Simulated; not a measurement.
# Counting the atoms in a cell of PtC

PtC (space group P4/mmm, No. 123), a = 2.949 Å and c = 2.755 Å. This is the relaxed structure, by PBEsol.

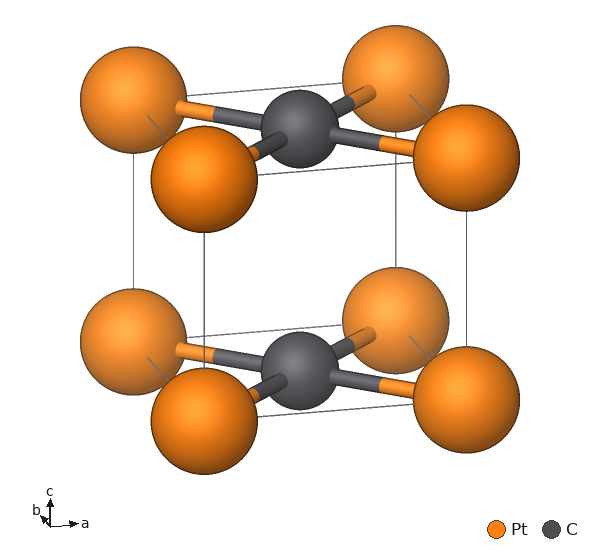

An atom on a face belongs half to this cell, one on an edge a quarter and one at a corner an eighth, since the neighbouring cells share it. That gives:

```
element        place  drawn  share of each  atoms
     Pt  at a corner      8            1/8      1
      C    on a face      2            1/2      1
```

So the cell holds 1 Pt and 1 C, which is one formula unit of PtC.

Its volume is 23.97 Å³ and the atoms in it weigh 207.09 u, so the density is 207.09 × 1.6605 / 23.97 = 14.35 g/cm³.

The structure was constructed for the calculation and doesn't come from an experiment.

Measured cost: 35 s on 4 threads of Arm Neoverse V2, shared host (cell relaxation, PBEsol, PtC, 2 atoms, k-mesh 16×16×16, cutoff 420 eV).
